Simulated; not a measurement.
# The MoSi2N4 monolayer between two gates

How does the MoSi2N4 monolayer take up charge from its gate?

Method: plane-wave DFT, PBE-D3(BJ), built-in PAW (set soft_1); PAW set soft_1, in the first sound run; inputs show where later runs differ.

### 1. The structure

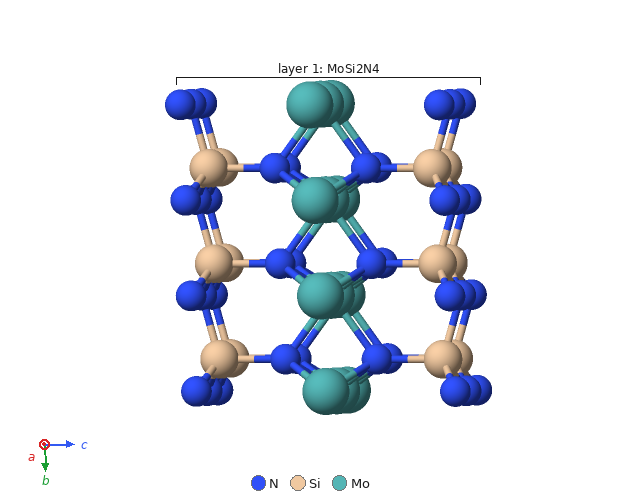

Start, viewed from the side, with the c axis across the page; nitrogen blue, silicon light orange, molybdenum teal. 2×3×1 cells are drawn. Bonds to atoms that aren't drawn are left out. Some periodic images of atoms are drawn too.

The cell holds 7 atoms: 4 N, 2 Si and 1 Mo. Cell: a = 2.920 Å, b = 2.920 Å, c = 44.762 Å, α = 90.0°, β = 90.0°, γ = 120.0°. Vacuum lies along c.

Coordinates:

```cif
data_structure
_symmetry_space_group_name_H-M 'P 1'
_symmetry_Int_Tables_number 1
_cell_length_a 2.9200
_cell_length_b 2.9200
_cell_length_c 44.7618
_cell_angle_alpha 90.000
_cell_angle_beta 90.000
_cell_angle_gamma 120.000
_cell_volume 330.52
loop_
_atom_site_label
_atom_site_type_symbol
_atom_site_fract_x
_atom_site_fract_y
_atom_site_fract_z
_atom_site_occupancy
N1 N 0.00000 0.00000 0.42335 1
Si2 Si 0.33333 0.66667 0.43384 1
N3 N 0.33333 0.66667 0.47294 1
Mo4 Mo 0.00000 0.00000 0.50000 1
N5 N 0.33333 0.66667 0.52706 1
Si6 Si 0.33333 0.66667 0.56616 1
N7 N 0.00000 0.00000 0.57665 1
```

### 2. Relaxation

The starting cell is a guess, so the in-plane lattice and the atoms are relaxed first, with the slab cut off from its images along the normal.

File input.yaml:

```yaml
crystal:
  lattice:
    - [2.92, 0.0, 0.0]
    - [-1.46, 2.5287941791, 0.0]
    - [0.0, 0.0, 44.7617906189]
  atoms:
    - { symbol: "N", position: [0.0, 0.0, 0.4233521434] }
    - { symbol: Si, position: [0.3333333333, 0.6666666667, 0.4338394871] }
    - { symbol: "N", position: [0.3333333333, 0.6666666667, 0.4729353314] }
    - { symbol: Mo, position: [0.0, 0.0, 0.5] }
    - { symbol: "N", position: [0.3333333333, 0.6666666667, 0.5270646686] }
    - { symbol: Si, position: [0.3333333333, 0.6666666667, 0.5661605129] }
    - { symbol: "N", position: [0.0, 0.0, 0.5766478566] }
  periodic: [true, true, false]
kpoints:
  mp_grid: { grid: [12, 12, 1] }
hamiltonian:
  xc: pbe
  dispersion: d3bj
  pseudopotentials: { kind: paw, paw: { folder: soft_1 } }
scf:
  occupations: { method: fermi_dirac, width: 0.05 }
  convergence: { dr2_threshold: 1.0e-09 }
relax:
  f_tol: 0.004
  max_steps: 90
  cell: {}
output:
  write_potential: true
  write_density: true
  volumetric_format: npy
```

On the command line:

```console
dft run input.yaml --threads 4 --pin off --max-ram 16384MiB --backend cpu --events-out ev --progress --plain --runs-dir out
```

Numbers of over 12 decimals in the logs are rounded to 6 here.

What it wrote:

```text
Warning: relax.cell: scf.convergence.dr2_threshold = 1e-9 eV is looser than the 2.46201478023e-10 eV advised for a relaxation that steers and ends on the stress (1e-10 eV for each atom of the cell: 7, times the square of relax.cell.stress_2d_tol = 0.05 N/m over 16.9 Å (the atoms' height at the walk's start and 5 Å past either face), 2.965e-2 GPa, over a crystal's default 0.05). What an SCF threshold leaves in a stress goes as its square root, and in the free energy as the threshold itself, and one threshold admits the most on a small cell: [figures from the program's tests cut] Set scf.convergence.dr2_threshold to 2.46201478023e-10 eV or tighter. [rest of the remark cut]
Engine: dft, aarch64-unknown-linux-gnu
Pseudopotentials: kind: paw
Pseudopotential: N, paw, valence charge 5, recommended cutoff 420 eV (normal), soft_1/N.paw
Pseudopotential: Si, paw, valence charge 4, recommended cutoff 420 eV (normal), soft_1/Si.paw
Pseudopotential: Mo, paw, valence charge 14, recommended cutoff 420 eV (normal), soft_1/Mo.paw
Functional definition: PBE
  parameter kappa = 0.804
  parameter beta = 0.066725
  exchange = pbe_x(kappa = kappa, mu = beta*pi^2/3)
  correlation = pbe_c(beta = beta)
Crystal: 7 atoms, lattice volume = 330.525 Å³
Basis set: ecut = 420 eV, 6413 PW (Γ), exchange–correlation on 40×40×600 points (8 copies of the dense FFT grid, shifted against one another)
Bands: 28, of which v1, the nominal top of the filled ones, is band 21 counted from 1 (20 counted from 0)
Symmetry: 12 space group operations
Space group: P-6m2 (ITA 187), of the structure as read, at distance tolerance 6.9e-5 Å
k-points: 19 of 144 (time reversal used)
Non-local potential: N, projectors of the file, l = 0: 2, l = 1: 2, l = 2: 1
Non-local potential: Si, projectors of the file, l = 0: 2, l = 1: 2, l = 2: 1
Non-local potential: Mo, projectors of the file, l = 0: 3, l = 1: 2, l = 2: 2, l = 3: 1
PAW form: soft (Blöchl's): semilocal exchange-correlation on the pseudo side does not see the compensation charge
PAW one-centre angular grid: N, 110 points (default); XC on 64 Gauss nodes
PAW one-centre angular grid: Si, 110 points (default); XC on 64 Gauss nodes
PAW one-centre angular grid: Mo, 590 points (default); XC on 64 Gauss nodes
Initial density: superposition of atomic densities (neutral atoms: chi_scale 0, normalization atom)
Initial wavefunctions: pseudopotential atomic-orbital guess
Functional: x = pbe(κ = 0.804, μ = 0.219515), c = pbe(β = 0.066725)
SCF iter   1: F=—  HF=-7781.620116 eV  |F-HF|=—  |Δ(HF+E_count)|=         —  Δρ=9.71e-2  dr2=3.63e1  ethr=3.10e-3  ⟨swp⟩=17.6  Hψ=5143  notcnv=0  defer=1
preconditioner: auto → Resta (q_TF=auto, 1.934 Å⁻¹)  ε∞=1.8  [insulator: Δε(μ)=1.999 eV  Ē_g=13.684 eV  σ=0.050 eV  W_gap=1.00  n_scr=26 (ndim 8)  ℏωp=11.9 eV  f_vac=0.758  D(μ)=0.00/eV (n_scr^D=0)  ε∞_Penn≈1.8  vacuum switching on, ρ_ref=1.4e-2 e/Å³]
SCF iter   2: F=—  HF=-7774.632220 eV  |F-HF|=—  |Δ(HF+E_count)|=    6.99e0  Δρ=6.46e-2  dr2=1.98e1  ethr=3.10e-3  ⟨swp⟩=6.5  Hψ=2231  notcnv=0  defer=26
preconditioner: auto → LDOS  [insulator: Δε(μ)=0.242 eV  Ē_g=11.172 eV  σ=0.050 eV  W_gap=0.84  n_scr=26 (ndim 8)  ℏωp=11.9 eV  f_vac=0.763  D(μ)=0.09/eV (n_scr^D=2)  ε∞_Penn≈2.1  β→1.0]
SCF iter   3: F=—  HF=-7772.508904 eV  |F-HF|=—  |Δ(HF+E_count)|=    2.12e0  Δρ=2.56e-2  dr2=3.86e0  ethr=3.10e-3  ⟨swp⟩=5.8  Hψ=1668  notcnv=0  defer=35
SCF iter   4: F=—  HF=-7771.721137 eV  |F-HF|=—  |Δ(HF+E_count)|=   7.88e-1  Δρ=7.34e-3  dr2=2.19e-1  ethr=3.10e-3  ⟨swp⟩=4.9  Hψ=1509  notcnv=0  defer=25
SCF iter   5: F=—  HF=-7771.770915 eV  |F-HF|=—  |Δ(HF+E_count)|=   4.98e-2  Δρ=5.43e-3  dr2=3.88e-1  ethr=5.22e-4  ⟨swp⟩=5.5  Hψ=1704  notcnv=0  defer=35
SCF iter   6: F=—  HF=-7771.694257 eV  |F-HF|=—  |Δ(HF+E_count)|=   7.67e-2  Δρ=1.71e-3  dr2=2.19e-2  ethr=5.22e-4  ⟨swp⟩=4.1  Hψ=1147  notcnv=0  defer=32
SCF iter   7: F=—  HF=-7771.691510 eV  |F-HF|=—  |Δ(HF+E_count)|=   2.75e-3  Δρ=4.39e-4  dr2=6.03e-4  ethr=5.20e-5  ⟨swp⟩=3.6  Hψ=1220  notcnv=0  defer=32
SCF iter   8: F=—  HF=-7771.691539 eV  |F-HF|=—  |Δ(HF+E_count)|=   2.89e-5  Δρ=1.14e-4  dr2=3.64e-5  ethr=1.44e-6  ⟨swp⟩=3.5  Hψ=1193  notcnv=0  defer=32
SCF iter   9: F=—  HF=-7771.691548 eV  |F-HF|=—  |Δ(HF+E_count)|=   9.32e-6  Δρ=4.19e-5  dr2=6.81e-6  ethr=8.67e-8  ⟨swp⟩=4.2  Hψ=1362  notcnv=0  defer=32
SCF iter  10: F=—  HF=-7771.691554 eV  |F-HF|=—  |Δ(HF+E_count)|=   5.90e-6  Δρ=6.94e-6  dr2=2.40e-7  ethr=1.62e-8  ⟨swp⟩=3.3  Hψ=1014  notcnv=0  defer=32
SCF iter  11: F=—  HF=-7771.691515 eV  |F-HF|=—  |Δ(HF+E_count)|=   3.85e-5  Δρ=1.70e-6  dr2=1.14e-8  ethr=5.71e-10  ⟨swp⟩=4.0  Hψ=1339  notcnv=0  defer=32
SCF iter  12: F=-7771.691515 eV  HF=-7771.691515 eV  |F-HF|=2.88e-9  |Δ(HF+E_count)|=   8.19e-9  Δρ=5.26e-7  dr2=5.65e-10  ethr=2.38e-12  ⟨swp⟩=11.9  Hψ=5305  notcnv=0
SCF 1 converged in 12 iterations: F = -7771.691515 eV  dr2 = 5.65e-10
  greatest PAW one-centre occupation: 0.999 electrons in one spin orbital (limit 2), on the Mo atom at site 3 (counted from 0), in its partial waves of l = 0
relax step   1: F+E_penalty+E_count = -7771.69151542 eV  Δ(F+E_penalty+E_count) = +0.000e0 eV  max|allowed force component| = 7.187e-1 eV/Å  Δτ_max = 0.0000 Å  P = -4.799 N/m  Ω = 330.525 Å³  fix = [c, alpha, beta]  reactions: c -0.000 N/m  (12 SCF iters, accepted)
Crystal: 7 atoms, lattice volume = 322.594 Å³
Basis set: ecut = 420 eV, 6293 PW (Γ), exchange–correlation on 40×40×600 points (8 copies of the dense FFT grid, shifted against one another)
Initial density: handed on by an earlier stage of this run
Initial wavefunctions: those handed on with the density
iter 1 solved again at ethr=6.21e-4 eV; its pass at ethr=3.10e-3 eV (dr2=2.61e-1 eV) is discarded
SCF iter   1: F=—  HF=-7771.844471 eV  |F-HF|=—  |Δ(HF+E_count)|=         —  Δρ=8.82e-3  dr2=2.57e-1  ethr=6.21e-4  ⟨swp⟩=2.1  Hψ=5157  notcnv=0
preconditioner: auto → Resta (q_TF=auto, 1.942 Å⁻¹)  ε∞=2.0  [insulator: Δε(μ)=2.262 eV  Ē_g=11.817 eV  σ=0.050 eV  W_gap=1.00  n_scr=26 (ndim 8)  ℏωp=12.1 eV  f_vac=0.762  D(μ)=0.00/eV (n_scr^D=0)  ε∞_Penn≈2.0  vacuum switching on, ρ_ref=1.0e-2 e/Å³]
SCF iter   2: F=—  HF=-7771.800505 eV  |F-HF|=—  |Δ(HF+E_count)|=   4.40e-2  Δρ=4.04e-3  dr2=5.99e-2  ethr=6.11e-4  ⟨swp⟩=4.9  Hψ=1097  notcnv=0  defer=3
SCF iter   3: F=—  HF=-7771.793280 eV  |F-HF|=—  |Δ(HF+E_count)|=   7.22e-3  Δρ=2.80e-3  dr2=2.76e-2  ethr=1.43e-4  ⟨swp⟩=5.1  Hψ=1488  notcnv=0  defer=32
SCF iter   4: F=—  HF=-7771.789654 eV  |F-HF|=—  |Δ(HF+E_count)|=   3.63e-3  Δρ=1.13e-3  dr2=2.86e-3  ethr=6.57e-5  ⟨swp⟩=3.6  Hψ=1030  notcnv=0  defer=32
[...]
SCF iter   7: F=—  HF=-7771.796755 eV  |F-HF|=—  |Δ(HF+E_count)|=   1.44e-7  Δρ=3.66e-6  dr2=2.13e-8  ethr=9.68e-10  ⟨swp⟩=3.2  Hψ=1073  notcnv=0
SCF iter   8: F=-7771.796755 eV  HF=-7771.796755 eV  |F-HF|=3.97e-10  |Δ(HF+E_count)|=   3.10e-8  Δρ=6.56e-7  dr2=9.69e-10  ethr=2.38e-12  ⟨swp⟩=12.0  Hψ=5490  notcnv=0
SCF 3 converged in 8 iterations: F = -7771.796755 eV  dr2 = 9.69e-10
relax step   3: F+E_penalty+E_count = -7771.79675533 eV  Δ(F+E_penalty+E_count) = -7.499e-3 eV  max|allowed force component| = 1.239e-1 eV/Å  Δτ_max = 0.0151 Å  P = -0.121 N/m  Ω = 323.063 Å³  energy of the carried Pulay correction = +2.720e-3 eV  fix = [c, alpha, beta]  reactions: c -0.000 N/m  (8 SCF iters, accepted)
[...]
relax step   4: F+E_penalty+E_count = -7771.79741955 eV  Δ(F+E_penalty+E_count) = -6.642e-4 eV  max|allowed force component| = 6.254e-2 eV/Å  Δτ_max = 0.0059 Å  P = -0.384 N/m  Ω = 323.139 Å³  energy of the carried Pulay correction = +2.692e-3 eV  fix = [c, alpha, beta]  reactions: c -0.000 N/m  (8 SCF iters, accepted)
[...]
relax step   5: F+E_penalty+E_count = -7771.79770998 eV  Δ(F+E_penalty+E_count) = -2.904e-4 eV  max|allowed force component| = 1.256e-2 eV/Å  Δτ_max = 0.0008 Å  P = +0.149 N/m  Ω = 322.744 Å³  energy of the carried Pulay correction = +2.838e-3 eV  fix = [c, alpha, beta]  reactions: c +0.000 N/m  (7 SCF iters, accepted)
[...]
relax step   6: F+E_penalty+E_count = -7771.79768061 eV  Δ(F+E_penalty+E_count) = +2.936e-5 eV  max|allowed force component| = 3.512e-4 eV/Å  Δτ_max = 0.0003 Å  P = +0.011 N/m  Ω = 322.878 Å³  energy of the carried Pulay correction = +2.788e-3 eV  fix = [c, alpha, beta]  reactions: c +0.000 N/m  (6 SCF iters, accepted)
[...]
relax step   7: F+E_penalty+E_count = -7771.79531506 eV  Δ(F+E_penalty+E_count) = +2.366e-3 eV  max|allowed force component| = 3.792e-4 eV/Å  Δτ_max = 0.0000 Å  P = -0.061 N/m  Ω = 322.878 Å³  fix = [c, alpha, beta]  reactions: c -0.000 N/m  stress off target by 6.09e-2 N/m on what of the cell is left free  SCF on the basis re-selected at this cell (its energy is not comparable with the rows above)  (5 SCF iters)
[...]
relax step   8: F+E_penalty+E_count = -7771.79533799 eV  Δ(F+E_penalty+E_count) = -2.293e-5 eV  max|allowed force component| = 9.783e-5 eV/Å  Δτ_max = 0.0002 Å  P = -0.000 N/m  Ω = 322.822 Å³  energy of the carried Pulay correction = +2.053e-5 eV  fix = [c, alpha, beta]  reactions: c -0.000 N/m  (6 SCF iters, accepted)
iter 1 solved again at ethr=1.96e-7 eV; its pass at ethr=3.10e-3 eV (dr2=8.23e-5 eV) is discarded
SCF iter   1: F=—  HF=-7771.795263 eV  |F-HF|=—  |Δ(HF+E_count)|=         —  Δρ=3.30e-6  dr2=1.71e-8  ethr=1.96e-7  ⟨swp⟩=6.8  Hψ=8156  notcnv=0
eigensolver tolerance schedule: the retry pair's looser diagonalisation over-reported the residual by 4804.67 of it (diagonalisation noise at 0.44 of the residual, at the tolerance the schedule requests for it); recorded, not acted on — ethr = c·dr2/N_el stays at c = 1.0e-1
SCF iter   2: F=—  HF=-7771.795316 eV  |F-HF|=—  |Δ(HF+E_count)|=   5.25e-5  Δρ=1.89e-6  dr2=1.31e-8  ethr=4.08e-11  ⟨swp⟩=6.6  Hψ=2338  notcnv=0
SCF iter   3: F=—  HF=-7771.795316 eV  |F-HF|=—  |Δ(HF+E_count)|=   1.96e-9  Δρ=1.17e-6  dr2=2.80e-9  ethr=3.12e-11  ⟨swp⟩=2.8  Hψ=733  notcnv=0
SCF iter   4: F=-7771.795316 eV  HF=-7771.795316 eV  |F-HF|=2.58e-10  |Δ(HF+E_count)|=  2.86e-10  Δρ=7.64e-7  dr2=9.52e-10  ethr=2.38e-12  ⟨swp⟩=18.0  Hψ=5661  notcnv=0
SCF 9 converged in 4 iterations: F = -7771.795316 eV  dr2 = 9.52e-10
relax step   9: F+E_penalty+E_count = -7771.79531555 eV  Δ(F+E_penalty+E_count) = +2.244e-5 eV  max|allowed force component| = 1.220e-4 eV/Å  Δτ_max = 0.0000 Å  P = -0.001 N/m  Ω = 322.822 Å³  fix = [c, alpha, beta]  reactions: c -0.000 N/m  stress off target by 5.90e-4 N/m on what of the cell is left free  SCF on the basis re-selected at this cell (its energy is not comparable with the rows above)  (4 SCF iters)
basis re-selected at this cell: Δ(F+E_penalty+E_count) = +2.244e-5 eV, ΔP = -0.000 N/m vs the last step (what re-selecting the basis moved, of the pressure what is left beyond the Pulay correction that the steps carried, after the strain that the cell walked since its last selection, with what the two solves' SCF thresholds leave and, on support functions, any second-order correction that the steps lacked; it is no m [...]
WARN: The output density's exchange-correlation potential varies sharply where the density is thin. Do not read a vacuum level from v_tot or v_xc, or from such a field of the output density. On a cell that repeats whose density bears no net charge and no dipole along the vacuum's axis use v_es (v_loc + v_h of the components); under efield.dipole_correction with no amplitude use v_es + v_field, which holds any externa [...]
SCF converged after 4 iterations
Free energy (F): -7771.795316 eV
Harris-Foulkes:  -7771.795316 eV  (|F-HF|=2.58e-10)
Internal energy: -7771.795316 eV  (E = F + TS)
E sigma→0 (E₀):  -7771.795316 eV
Fermi energy:    -4.521231 eV
--- Per-component energies (eV) ---
  E_band       = -815.349486
  E_kinetic    = 1037.015972
  E_local      = -191156.356867  (includes V_loc(G=0)·N_el)
  E_nonlocal   = 328.322652
  E_hartree    = 94921.321829
  E_xc         = -531.857394
  E_vxc        = -623.271545  (∫ρ·V_xc dr)
  E_paw        = -4747.219000  (= ΣΔE_a)
  E_vpaw       = -243.701764  (= ΣTr[D̂ρ^β])
  E_aug_tail   = 0.003590  (compensation charges beyond the density's cutoff)
  E_ewald      = 92378.824050
  E_disp       = -1.850146  (pairwise vdW)
  E_smearing   = -0.000000  (= −TS)
  E_closure    = 0.000000  (closes the sum)
  Σ components = -7771.795316   (vs F -7771.795316, Δ=0.00e0)
--- Forces (eV/Å), atoms counted from 1 ---
  atom   1  N     -0.00000000    -0.00000000    -0.00006798
  atom   2  Si    -0.00000000     0.00000000    -0.00007697
  atom   3  N     -0.00000000    -0.00000000     0.00012199
  atom   4  Mo     0.00000000    -0.00000000     0.00000000
  atom   5  N     -0.00000000    -0.00000000    -0.00012199
  atom   6  Si     0.00000000     0.00000000     0.00007697
  atom   7  N     -0.00000000    -0.00000000     0.00006798
  max |Σ_I F_I| component: 2.67e-16 eV/Å
--- 2D stress c σ (N/m, compression-positive) ---
       -0.000590       0.000000      -0.000000
        0.000000      -0.000590      -0.000000
       -0.000000      -0.000000      -0.000000
  P = ½ c Tr σ = -0.0006 N/m
--- Band table (eV; the first three rows and the last of 19) ---
  k-point 0: bands = [... 17 lower, -7.8429, -7.8429, -7.7803, -5.5429, -2.5620, -2.5620, -2.2628, -2.2628, ... 3 higher]
  k-point 1: bands = [... 17 lower, -8.1145, -7.9876, -7.5477, -5.6247, -2.7375, -2.5896, -2.3717, -2.0693, ... 3 higher]
  k-point 2: bands = [... 17 lower, -8.3675, -8.3417, -7.5875, -5.9996, -2.8390, -2.6457, -2.3482, -1.6001, ... 3 higher]
  k-point 18: bands = [... 17 lower, -9.5066, -7.5627, -6.8494, -5.8930, -3.5027, -2.1856, -1.3521, -0.3312, ... 3 higher]
  ° read free of the cell's end (the report's vacuum.weakly_bound_levels)
--- Relaxed structure (7 steps of the walk, 7 accepted, 2 SCFs on fresh bases) ---
  F+E_penalty+E_count = -7771.79531555 eV   max|allowed force component| = 1.220e-4 eV/Å   (the final SCF, on the basis selected at the relaxed cell)
  cell:  # Å, volume = 322.8224 Å³
    - [2.885777, 0.0, 0]
    - [-1.442889, 2.499156, 0]
    - [0, 0, 44.7617906189]
  atoms:
    - { symbol: N, position: [1.0214730988271004e-17, -5.207489882255862e-17, 0.421161] }
    - { symbol: Si, position: [0.333333, 0.666667, 0.432893] }
    - { symbol: N, position: [0.333333, 0.666667, 0.472004] }
    - { symbol: Mo, position: [1.0573552618554987e-17, -5.135725556199064e-17, 0.5] }
    - { symbol: N, position: [0.333333, 0.666667, 0.527996] }
    - { symbol: Si, position: [0.333333, 0.666667, 0.567107] }
    - { symbol: N, position: [1.0932374248839001e-17, -5.0639612301422624e-17, 0.578839] }
```

The job ended after 49 s (4 threads of Arm Neoverse V1, shared host; peak memory 0.66 GiB; 3.1 min of CPU time).

Relaxation path:

```csv
step,energy less that of the first step (eV),largest force component (eV/Å),volume (Å³)
1,0.0000,0.7187,330.52
2,-0.0977,0.3404,322.59
3,-0.1052,0.1239,323.06
4,-0.1059,0.0625,323.14
5,-0.1062,0.0126,322.74
6,-0.1062,0.0004,322.88
7*,-0.1038,0.0004,322.88
8,-0.1038,0.0001,322.82
9*,-0.1038,0.0001,322.82
```

Relaxation steps marked * repeat the geometry before them on a plane-wave basis chosen anew for their cell, so energy and pressure can jump there.

The run keeps the 12 symmetry operations that it works with, so distortions that break them were not tested.

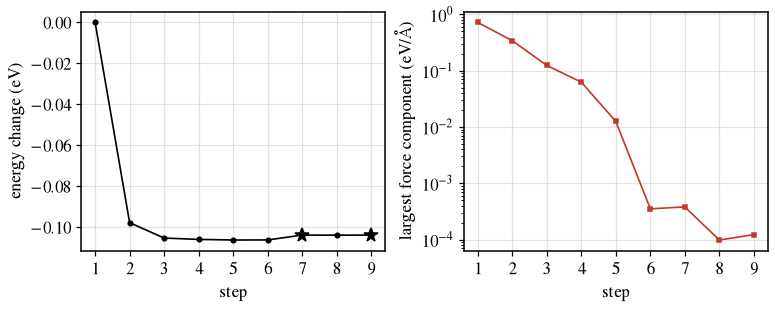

Energy and largest force along the relaxation. Stars mark steps on a basis chosen anew.

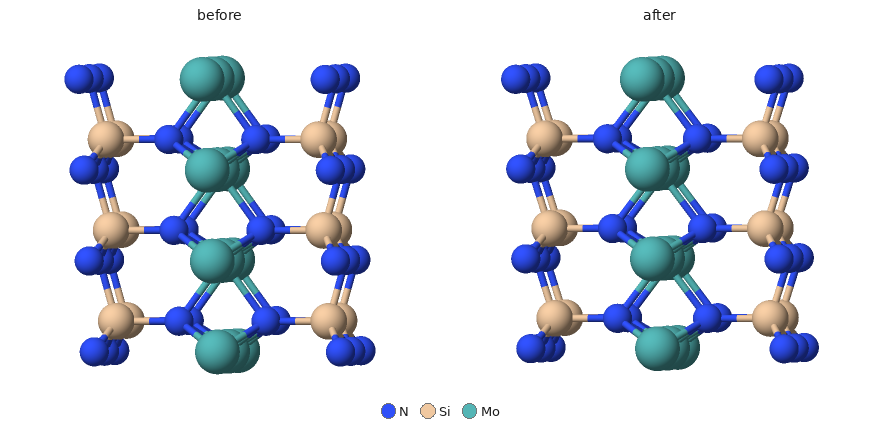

The structure before and after the relaxation, drawn at the same scale. Bonds to atoms that aren't drawn are left out.

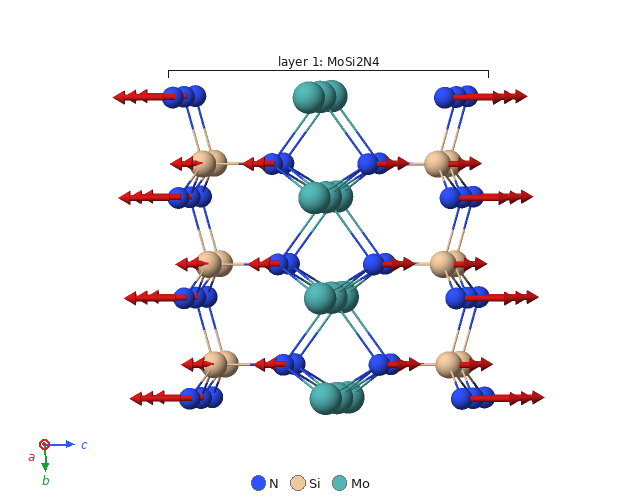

Displacements in the relaxation, exaggerated, measured against the changing cell; the longest in the cell stands for 0.10 Å. Bonds to atoms that aren't drawn are left out. 2×3×1 cells are drawn. Some periodic images of atoms are drawn too.

```csv
cell as run,before,after,change
a (Å),2.920,2.886,-1.2 %
b (Å),2.920,2.886,-1.2 %
```

The atoms that moved most (Å, along periodic axes as changes of fractional coordinates times the final cell, across vacuum about the mean position):

```csv
atom,dx,dy,dz,length
N1,0.000,0.000,-0.098,0.098
N7,0.000,0.000,0.098,0.098
Si6,0.000,0.000,0.042,0.042
Si2,0.000,0.000,-0.042,0.042
N5,0.000,0.000,0.042,0.042
N3,0.000,0.000,-0.042,0.042
```

Final coordinates:

```xyz
7
Lattice="2.8858 0.0000 0.0000 -1.4429 2.4992 0.0000 0.0000 0.0000 44.7618" Properties=species:S:1:pos:R:3
N     0.0000    0.0000   18.8519
Si    0.0000    1.6661   19.3770
N     0.0000    1.6661   21.1278
Mo    0.0000    0.0000   22.3809
N     0.0000    1.6661   23.6340
Si    0.0000    1.6661   25.3847
N     0.0000    0.0000   25.9099
```

Numbers from this step:

```
gap on the k-mesh : 2.040 eV
```

The lattice constant a goes from 2.920 to 2.886 Å.

[end of part 1 of 4]

[Logs are printed without paths, hosts, clocks, repeated set-up lines and the standing remarks that a program may print on its own settings, such as how far it seeks lower states.]

[Hosts, paths, dates, database ids (printed as entryN), source tags and the programs' standing remarks are cut or masked in the printed files.]

[Maps of the electrostatic potential energy from the program leave out the sawtooth potential of an applied field or a dipole correction, so their vacuum need not be flat; planar profiles and work functions include it.]
